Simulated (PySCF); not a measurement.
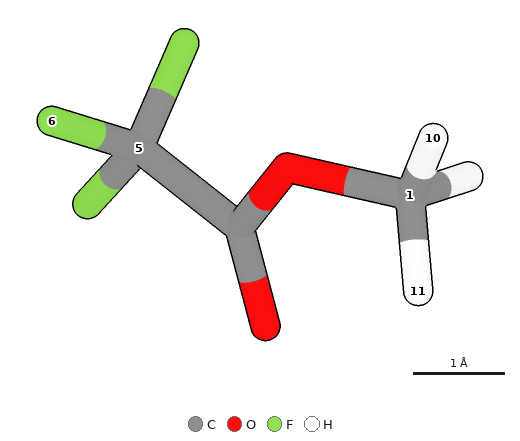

Fig. 1: The starting structure (stick view, seen at a tilt; atoms are numbered from 1 in the order of the input). Bond lengths as drawn: C–C 1.56 Å, C–F 1.33 to 1.34 Å, C–H 1.09 Å and C–O 1.19 to 1.43 Å.

Geometry relaxation of C$_{3}$H$_{3}$F$_{3}$O$_{2}$

C$_{3}$H$_{3}$F$_{3}$O$_{2}$, SMILES COC(=O)C(F)(F)F, computed with PBE0-D3(BJ)/def2-SVP geometry optimisation from a GFN2-xTB Hessian, gas phase (PySCF 2.14.0).

The input
```
{"job": {"kind": "geom", "xc": "PBE0", "basis": "def2-SVP", "d3": "d3bj", "grid": 1, "maxiter": 40}, "charge": 0, "multiplicity": 1}
C     -1.885799     0.096500     0.115403
O     -0.523143     0.514299     0.013181
C      0.381077    -0.438950    -0.011763
O      0.251091    -1.556944    -0.409363
C      1.715714     0.110637     0.577318
F      2.161743     1.155189    -0.130008
F      2.668849    -0.816417     0.575694
F      1.551342     0.524480     1.839110
H     -2.034998    -0.471282     1.034923
H     -2.476360     1.008111     0.123396
H     -2.149912    -0.529910    -0.737815
```

The first line tells a small driver script what to run in PySCF; the rest is the geometry in Å.

Command:
```bash
OMP_NUM_THREADS=1 python <driver script> task.json out
```

The program's output
```
step      E/eV     max force
  0    -15377.33896   0.8677
  1    -15377.43805   0.3581
  2    -15377.46263   0.6006
  3    -15377.47588   0.5327
  4    -15377.45175   1.2730
  5    -15377.48551   0.6050
  6    -15377.49076   0.3691
  7    -15377.49374   0.1583
  8    -15377.49439   0.0576
  9    -15377.49477   0.0387
 10    -15377.49493   0.0293
 11    -15377.49527   0.0336
 12    -15377.49588   0.0622
 13    -15377.49636   0.0434
 14    -15377.49675   0.0306
 15    -15377.49677   0.0282
 16    -15377.49692   0.0125
```

Trajectory as extended XYZ (Å, eV, eV/Å), 17 frames, from step=0 to step=16
```
11
Properties=species:S:1:pos:R:3:forces:R:3 step=0 energy=-15377.33896
C    -1.8858    0.0965    0.1154    0.3900   0.0470  -0.5450
O    -0.5231    0.5143    0.0132   -0.3840   0.1620   0.6680
C     0.3811   -0.4390   -0.0118    0.8670   0.0160  -0.0320
O     0.2511   -1.5569   -0.4094   -0.0940  -0.0690   0.2460
C     1.7157    0.1106    0.5773    0.6180   0.2010  -0.0580
F     2.1617    1.1552   -0.1300   -0.2770  -0.2320   0.0360
F     2.6688   -0.8164    0.5757   -0.5050   0.1040  -0.0990
F     1.5513    0.5245    1.8391   -0.2420  -0.2020  -0.3030
H    -2.0350   -0.4713    1.0349   -0.0220  -0.1090   0.2810
H    -2.4764    1.0081    0.1234   -0.2080   0.2260   0.0170
H    -2.1499   -0.5299   -0.7378   -0.1440  -0.1430  -0.2120
11
Properties=species:S:1:pos:R:3:forces:R:3 step=1 energy=-15377.43805
C    -1.8843    0.0980    0.0881    0.1420  -0.0860  -0.1130
O    -0.5203    0.5129    0.1085   -0.2080   0.0380   0.2610
C     0.3868   -0.4422    0.0571    0.1660  -0.2720  -0.0800
O     0.2131   -1.5826   -0.2665    0.0670   0.2880   0.2020
C     1.7368    0.1209    0.5581    0.1360   0.0040  -0.0560
F     2.1270    1.1703   -0.1642   -0.0950  -0.1170   0.0560
F     2.6804   -0.8053    0.5052   -0.1710   0.0890  -0.0340
F     1.6002    0.5148    1.8268    0.0220  -0.0470  -0.1390
H    -2.0886   -0.5357    0.9661   -0.0170   0.0360  -0.0700
H    -2.4776    1.0144    0.1349   -0.0640   0.0520  -0.0120
H    -2.1139   -0.4699   -0.8241    0.0230   0.0160  -0.0150
11
Properties=species:S:1:pos:R:3:forces:R:3 step=2 energy=-15377.46263
C    -1.8920    0.0950    0.0655   -0.0430  -0.2900  -0.0010
O    -0.5275    0.5108    0.1910   -0.3490  -0.1420   0.0340
C     0.3776   -0.4463    0.1327    0.0850  -0.3120  -0.0070
O     0.1874   -1.5971   -0.1471    0.1120   0.4090   0.1410
C     1.7505    0.1279    0.5522    0.1020   0.0310  -0.0300
F     2.1075    1.1521   -0.2242   -0.1310  -0.1380   0.1170
F     2.6837   -0.8044    0.4738   -0.0960   0.0370   0.0010
F     1.6854    0.5599    1.8149    0.0100  -0.0530  -0.2290
H    -2.1417   -0.6389    0.8711    0.1290   0.3810  -0.4460
H    -2.4834    1.0140    0.1862    0.0120  -0.1710  -0.0490
H    -2.0880   -0.3772   -0.9259    0.1700   0.2490   0.4690
11
Properties=species:S:1:pos:R:3:forces:R:3 step=3 energy=-15377.47588
C    -1.8947    0.0994    0.0477    0.2650  -0.0080   0.2290
O    -0.5371    0.5126    0.2805   -0.3700  -0.1630  -0.2580
C     0.3722   -0.4448    0.1923   -0.0630   0.0520   0.1020
O     0.1737   -1.5931   -0.0708    0.0360  -0.0180  -0.0460
C     1.7606    0.1247    0.5437    0.1730  -0.0960   0.1180
F     2.0285    1.2085   -0.1851   -0.0020  -0.2260   0.2570
F     2.7070   -0.7856    0.3268   -0.3700   0.3730   0.0880
F     1.7745    0.4586    1.8428    0.1120  -0.0180  -0.4610
H    -2.2152   -0.5566    0.8717   -0.0110  -0.0620  -0.1150
H    -2.5095    1.0042    0.0522    0.0990   0.1230  -0.0290
H    -2.0004   -0.4321   -0.9117    0.1300   0.0430   0.1160
11
Properties=species:S:1:pos:R:3:forces:R:3 step=4 energy=-15377.45175
C    -1.8914    0.0862    0.0739    0.0350   0.2200   0.1560
O    -0.5562    0.5166    0.3263    0.2060  -0.3290  -0.2680
C     0.3802   -0.4178    0.1591   -0.4250   1.1520   0.3360
O     0.2092   -1.5368   -0.1834   -0.3120  -1.0890  -0.4150
C     1.7551    0.1272    0.5371   -0.4650  -0.0300   0.1840
F     2.1203    1.1314   -0.2306    0.1880   0.4480  -0.5280
F     2.6311   -0.8394    0.4444    0.6330  -0.3630  -0.0500
F     1.7168    0.5616    1.7851    0.1080   0.1580   0.6040
H    -2.2002   -0.6098    0.8600   -0.0940  -0.1960   0.0710
H    -2.5208    0.9820    0.1213    0.0500   0.0250  -0.0550
H    -1.9846   -0.4055   -0.9030    0.0750   0.0030  -0.0330
11
Properties=species:S:1:pos:R:3:forces:R:3 step=5 energy=-15377.48551
C    -1.8836    0.1039    0.0485   -0.1650   0.0130   0.0670
O    -0.5381    0.5016    0.2215    0.3320   0.0390   0.0730
C     0.3699   -0.4576    0.1892   -0.1410  -0.5170  -0.1470
O     0.1732   -1.6206   -0.0404    0.1130   0.5790   0.1340
C     1.7502    0.1252    0.5451    0.0030   0.0060  -0.0200
F     2.0166    1.2060   -0.1851   -0.0050  -0.1170   0.0880
F     2.7000   -0.7727    0.3474   -0.0840   0.0640  -0.0190
F     1.7535    0.4735    1.8318    0.0490   0.0430  -0.0470
H    -2.1766   -0.5901    0.8467   -0.0610  -0.0470   0.0520
H    -2.4795    1.0206    0.1009   -0.0370  -0.0030  -0.0110
H    -2.0259   -0.3943   -0.9155   -0.0030  -0.0590  -0.1690
11
Properties=species:S:1:pos:R:3:forces:R:3 step=6 energy=-15377.49076
C    -1.8914    0.0987    0.0587   -0.0620  -0.1790  -0.0770
O    -0.5465    0.4980    0.2808    0.0050   0.0650   0.1180
C     0.3655   -0.4521    0.2037    0.1330   0.2870   0.0110
O     0.1819   -1.5941   -0.0818   -0.0810  -0.3580  -0.0390
C     1.7523    0.1247    0.5490   -0.0870   0.0990  -0.0060
F     2.0343    1.1728   -0.2164   -0.0320   0.1040  -0.0960
F     2.6811   -0.7895    0.3695    0.1570  -0.2090  -0.0190
F     1.7817    0.5209    1.8181   -0.0480   0.0110   0.1040
H    -2.2179   -0.6187    0.8331    0.0640   0.1300  -0.1080
H    -2.4879    1.0150    0.1048   -0.0480  -0.0010   0.0140
H    -1.9935   -0.3800   -0.9293   -0.0010   0.0520   0.0980
11
Properties=species:S:1:pos:R:3:forces:R:3 step=7 energy=-15377.49374
C    -1.8906    0.0996    0.0452    0.0560  -0.0320  -0.0080
O    -0.5444    0.5024    0.2933   -0.1330  -0.0510  -0.0690
C     0.3636   -0.4540    0.2272    0.0020   0.0020   0.0310
O     0.1668   -1.6074   -0.0168    0.0170   0.0110  -0.0120
C     1.7550    0.1268    0.5441   -0.0070  -0.0500   0.0310
F     2.0110    1.1871   -0.2141    0.0030   0.0190  -0.0170
F     2.6867   -0.7857    0.3311   -0.0120   0.0270   0.0220
F     1.8062    0.5043    1.8211    0.0060  -0.0120  -0.0400
H    -2.2180   -0.6258    0.8068    0.0220   0.0350  -0.0640
H    -2.4946    1.0118    0.1045    0.0100  -0.0170  -0.0130
H    -1.9821   -0.3633   -0.9525    0.0350   0.0670   0.1390
11
Properties=species:S:1:pos:R:3:forces:R:3 step=8 energy=-15377.49439
C    -1.8883    0.1002    0.0494   -0.0080   0.0450   0.0350
O    -0.5440    0.5016    0.2828    0.0120  -0.0050  -0.0120
C     0.3658   -0.4538    0.2146   -0.0330   0.0320   0.0160
O     0.1724   -1.6047   -0.0412   -0.0070  -0.0390  -0.0080
C     1.7526    0.1251    0.5460   -0.0020   0.0130  -0.0290
F     2.0148    1.1855   -0.2124    0.0130  -0.0130   0.0060
F     2.6863   -0.7866    0.3453    0.0150   0.0020  -0.0020
F     1.7903    0.5040    1.8213    0.0060   0.0170   0.0210
H    -2.2093   -0.6152    0.8188   -0.0240  -0.0310   0.0160
H    -2.4933    1.0121    0.1023    0.0140  -0.0130  -0.0060
H    -1.9878   -0.3725   -0.9367    0.0120  -0.0090  -0.0370
11
Properties=species:S:1:pos:R:3:forces:R:3 step=9 energy=-15377.49477
C    -1.8888    0.1005    0.0489   -0.0230  -0.0310   0.0020
O    -0.5454    0.5009    0.2871    0.0170  -0.0040   0.0080
C     0.3641   -0.4546    0.2211   -0.0040   0.0090  -0.0010
O     0.1702   -1.6066   -0.0309   -0.0010  -0.0060   0.0020
C     1.7534    0.1257    0.5450   -0.0190   0.0070   0.0020
F     2.0142    1.1830   -0.2171    0.0010   0.0080  -0.0130
F     2.6860   -0.7865    0.3436    0.0200  -0.0190  -0.0020
F     1.7968    0.5091    1.8192   -0.0020   0.0090   0.0120
H    -2.2135   -0.6256    0.8095    0.0090   0.0210  -0.0240
H    -2.4932    1.0118    0.1081   -0.0020  -0.0050  -0.0010
H    -1.9841   -0.3621   -0.9444    0.0050   0.0130   0.0160
11
Properties=species:S:1:pos:R:3:forces:R:3 step=10 energy=-15377.49493
C    -1.8891    0.1003    0.0482   -0.0070  -0.0170  -0.0010
O    -0.5458    0.4999    0.2914   -0.0020  -0.0080  -0.0020
C     0.3636   -0.4555    0.2249    0.0010   0.0170   0.0030
O     0.1697   -1.6075   -0.0264   -0.0020  -0.0140  -0.0020
C     1.7534    0.1258    0.5450   -0.0160   0.0080  -0.0030
F     2.0133    1.1798   -0.2224   -0.0010   0.0060  -0.0100
F     2.6854   -0.7874    0.3453    0.0210  -0.0200   0.0020
F     1.7994    0.5148    1.8173   -0.0040   0.0070   0.0100
H    -2.2141   -0.6321    0.8023    0.0060   0.0170  -0.0200
H    -2.4936    1.0113    0.1141   -0.0030  -0.0100  -0.0010
H    -1.9826   -0.3537   -0.9495    0.0060   0.0140   0.0250
11
Properties=species:S:1:pos:R:3:forces:R:3 step=11 energy=-15377.49527
C    -1.8891    0.0997    0.0486    0.0020   0.0040  -0.0090
O    -0.5469    0.4991    0.3003   -0.0150  -0.0060  -0.0100
C     0.3627   -0.4556    0.2291   -0.0020   0.0070   0.0090
O     0.1684   -1.6072   -0.0244    0.0020  -0.0070  -0.0050
C     1.7533    0.1261    0.5445   -0.0090   0.0000  -0.0030
F     2.0173    1.1681   -0.2378   -0.0010   0.0120  -0.0190
F     2.6825   -0.7930    0.3587    0.0240  -0.0150   0.0070
F     1.7993    0.5334    1.8108   -0.0060   0.0020   0.0130
H    -2.2120   -0.6495    0.7862    0.0040   0.0080  -0.0110
H    -2.4966    1.0074    0.1331    0.0010  -0.0170  -0.0020
H    -1.9794   -0.3327   -0.9591    0.0010   0.0130   0.0310
11
Properties=species:S:1:pos:R:3:forces:R:3 step=12 energy=-15377.49588
C    -1.8891    0.0994    0.0514   -0.0080   0.0090  -0.0020
O    -0.5478    0.4947    0.3165   -0.0320  -0.0150  -0.0210
C     0.3624   -0.4584    0.2333    0.0100   0.0390   0.0100
O     0.1694   -1.6073   -0.0320   -0.0020  -0.0270  -0.0100
C     1.7530    0.1256    0.5440    0.0120   0.0280  -0.0120
F     2.0274    1.1402   -0.2739   -0.0030  -0.0550   0.0290
F     2.6800   -0.8034    0.3981   -0.0050   0.0260   0.0080
F     1.7901    0.5763    1.7960    0.0020  -0.0110  -0.0250
H    -2.2062   -0.6848    0.7557    0.0110   0.0380  -0.0310
H    -2.5006    1.0009    0.1765    0.0150  -0.0490  -0.0040
H    -1.9791   -0.2875   -0.9756    0.0010   0.0170   0.0580
11
Properties=species:S:1:pos:R:3:forces:R:3 step=13 energy=-15377.49636
C    -1.8896    0.0988    0.0543    0.0240   0.0360  -0.0030
O    -0.5484    0.4954    0.3170   -0.0220  -0.0010  -0.0150
C     0.3630   -0.4560    0.2269    0.0020   0.0000   0.0100
O     0.1710   -1.6034   -0.0470    0.0010   0.0010  -0.0050
C     1.7529    0.1258    0.5440    0.0300  -0.0060   0.0040
F     2.0371    1.1333   -0.2776   -0.0050  -0.0200   0.0070
F     2.6789   -0.8069    0.4106   -0.0250   0.0310   0.0110
F     1.7822    0.5834    1.7937    0.0040  -0.0100  -0.0240
H    -2.2032   -0.6846    0.7580   -0.0090  -0.0140   0.0120
H    -2.5033    0.9973    0.1810    0.0060  -0.0120   0.0020
H    -1.9808   -0.2874   -0.9709   -0.0060  -0.0050   0.0020
11
Properties=species:S:1:pos:R:3:forces:R:3 step=14 energy=-15377.49675
C    -1.8894    0.0987    0.0569   -0.0020   0.0120   0.0060
O    -0.5487    0.4948    0.3195    0.0000   0.0000  -0.0070
C     0.3636   -0.4553    0.2231   -0.0060  -0.0230   0.0010
O     0.1724   -1.6007   -0.0603    0.0070   0.0230   0.0040
C     1.7529    0.1255    0.5444    0.0180   0.0010   0.0040
F     2.0463    1.1204   -0.2899   -0.0040  -0.0220   0.0160
F     2.6771   -0.8110    0.4318   -0.0210   0.0220   0.0030
F     1.7737    0.5999    1.7879    0.0070  -0.0040  -0.0270
H    -2.1991   -0.6948    0.7519   -0.0010   0.0030   0.0010
H    -2.5050    0.9938    0.1973    0.0070  -0.0100   0.0000
H    -1.9841   -0.2754   -0.9724   -0.0040  -0.0020  -0.0010
11
Properties=species:S:1:pos:R:3:forces:R:3 step=15 energy=-15377.49677
C    -1.8893    0.0989    0.0570   -0.0070  -0.0130   0.0070
O    -0.5485    0.4946    0.3167    0.0090   0.0060   0.0040
C     0.3639   -0.4554    0.2218    0.0030  -0.0080  -0.0060
O     0.1737   -1.6004   -0.0633    0.0000   0.0050   0.0070
C     1.7530    0.1254    0.5451   -0.0200   0.0000  -0.0030
F     2.0466    1.1204   -0.2878    0.0020   0.0100  -0.0100
F     2.6770   -0.8099    0.4326    0.0140  -0.0240  -0.0050
F     1.7734    0.5986    1.7882    0.0000   0.0110   0.0110
H    -2.1990   -0.6926    0.7546    0.0020   0.0060   0.0000
H    -2.5040    0.9942    0.1961   -0.0040   0.0080   0.0020
H    -1.9871   -0.2782   -0.9708    0.0020  -0.0020  -0.0070
11
Properties=species:S:1:pos:R:3:forces:R:3 step=16 energy=-15377.49692
C    -1.8896    0.0985    0.0577   -0.0080  -0.0050  -0.0050
O    -0.5490    0.4945    0.3191    0.0070   0.0020   0.0030
C     0.3638   -0.4550    0.2220    0.0010  -0.0040  -0.0040
O     0.1741   -1.5994   -0.0659   -0.0020   0.0050   0.0060
C     1.7529    0.1256    0.5452    0.0030  -0.0020   0.0010
F     2.0502    1.1147   -0.2939   -0.0010  -0.0060   0.0010
F     2.6753   -0.8130    0.4402   -0.0050   0.0060   0.0030
F     1.7719    0.6072    1.7856    0.0020  -0.0030  -0.0120
H    -2.1971   -0.6988    0.7495    0.0010   0.0060  -0.0030
H    -2.5056    0.9921    0.2043    0.0020  -0.0030  -0.0010
H    -1.9872   -0.2706   -0.9736    0.0000   0.0030   0.0110
```

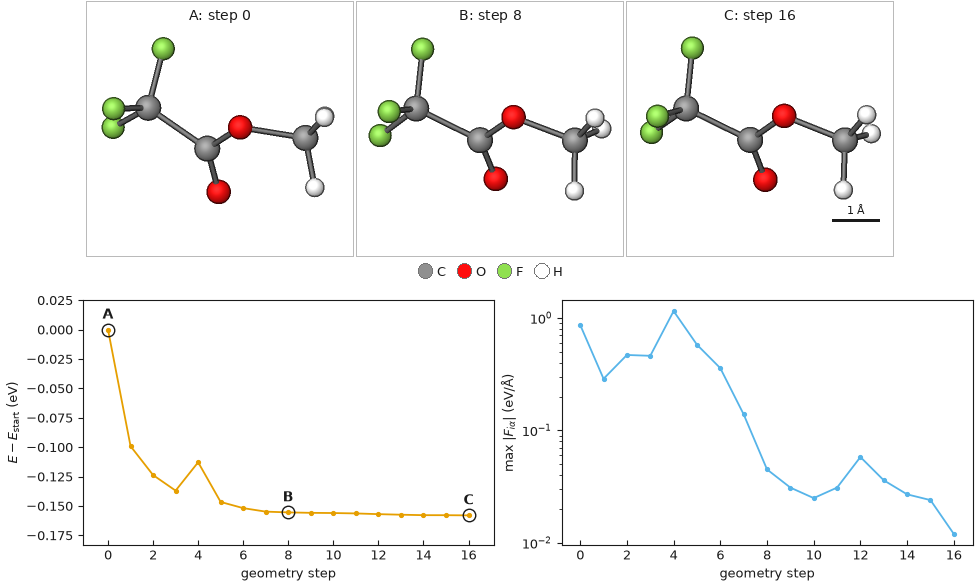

Fig. 2: Frames of the relaxation (ball-and-stick view, seen at a tilt) above the curves, on which the letters mark them (steps are counted from 0).

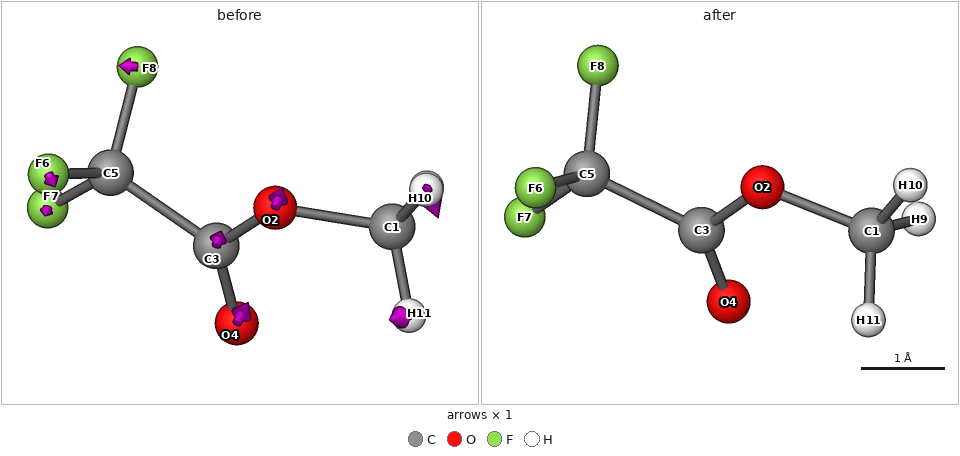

Fig. 3: Before (left) and after (right) the relaxation, at one scale (ball-and-stick view, seen at a tilt). The pink arrows give the displacements, at true length. The atom that moves furthest after the best rigid fit is H9 (0.40 Å). Largest moves by element: H 0.40 Å, O 0.35 Å, F 0.24 Å, C 0.23 Å. Among the contacts that change: C3–C5 1.559 → 1.540 Å, C5–F7 1.330 → 1.320 Å, C1–H10 1.086 → 1.095 Å, C5–F6 1.338 → 1.331 Å. After 16 geometry steps the energy has fallen by 0.158 eV. Largest force component: 0.87 eV/Å at the start, 0.012 eV/Å at the end. (Atoms are counted from 1 in the order of the input.)

Summary

```tsv
quantity	value
outcome	converged
total energy	−565.112593 hartree
hardware	1 CPU thread, shared host
wall time	93 s
peak memory	0.51 GiB
```

Hardware used: one thread of Intel Xeon Platinum 8488C. The machine was shared with other jobs.
